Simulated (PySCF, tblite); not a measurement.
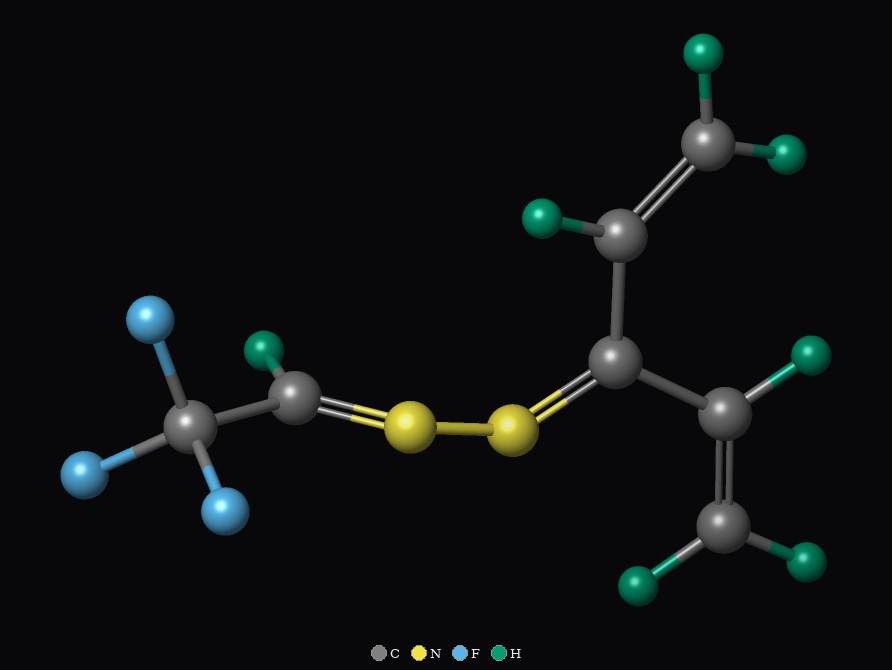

Rendered structure (ball-and-stick style). Double and triple bonds are drawn as two and three sticks.

The geometry was computed by an optimisation with GFN2-xTB. A GFN2-xTB frequency run at this geometry shows a minimum.

Describe the molecule.

Formula C7H7F3N2. Its SMILES string is `C=CC(C=C)=N/N=C/C(F)(F)F`. It has no ring. Among its groups: alkene, imine, C–F bond. The point group is C1. Coordination: 6 C trigonal planar; 2 N bent; 1 C tetrahedral.

More results for the same structure follow; atom numbers are the same in all pictures, views and colours differ.

**Charges**

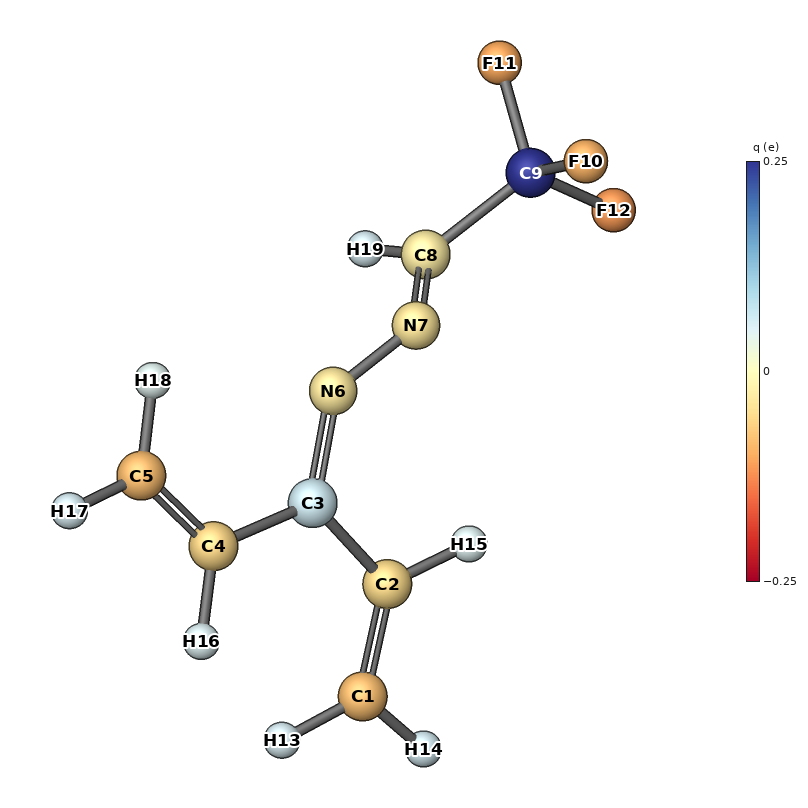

Atoms are coloured by their Hirshfeld charges. A GFN2-xTB frequency run at this geometry shows a minimum. Level of theory: PBE0/pcSseg-1, gas phase (PySCF 2.14.0).

**Which atom carries the highest charge (most positive or least negative)?**

C9 (0.25 e).

**And the lowest?**

F12 (−0.11 e).

Give the Hirshfeld charges atom by atom.

```
atom  value (e)
  C1      −0.08
  C2      −0.05
  C3       0.06
  C4      −0.05
  C5      −0.08
  N6      −0.03
  N7      −0.04
  C8      −0.03
  C9       0.25
 F10      −0.09
 F11      −0.10
 F12      −0.11
 H13       0.05
 H14       0.06
 H15       0.04
 H16       0.05
 H17       0.05
 H18       0.04
 H19       0.05
```

**Electronic properties**

A GFN2-xTB frequency run at this geometry shows a minimum. Method: PBE0/pcSseg-1, gas phase (PySCF 2.14.0).

What does the calculation give?

- dipole moment: 3.99 D
- HOMO energy (Kohn–Sham orbital): −6.81 eV
- LUMO energy (Kohn–Sham orbital): −2.04 eV
- HOMO–LUMO gap: 4.76 eV

**NMR shielding**

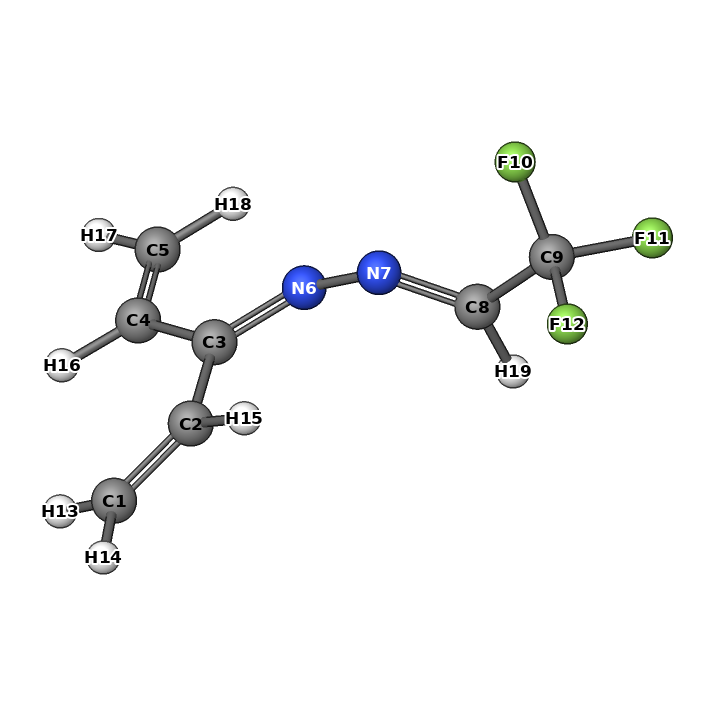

The questions are on isotropic NMR shieldings of the F atoms. A GFN2-xTB frequency run at this geometry shows a minimum. Properties computed with GIAO PBE0/pcSseg-1 NMR shielding, non-relativistic, gas phase (PySCF 2.14.0).

List the isotropic NMR shieldings of the F atoms.

```json
{"atom": "F10", "σ (ppm)": "261.9"}
{"atom": "F11", "σ (ppm)": "250.6"}
{"atom": "F12", "σ (ppm)": "241.2"}
```

Time and hardware: one of the runs behind this, the PBE0/pcSseg-1 NMR shielding run (19 atoms in its input), took 2.7 min of wall time on one thread (processor not recorded).
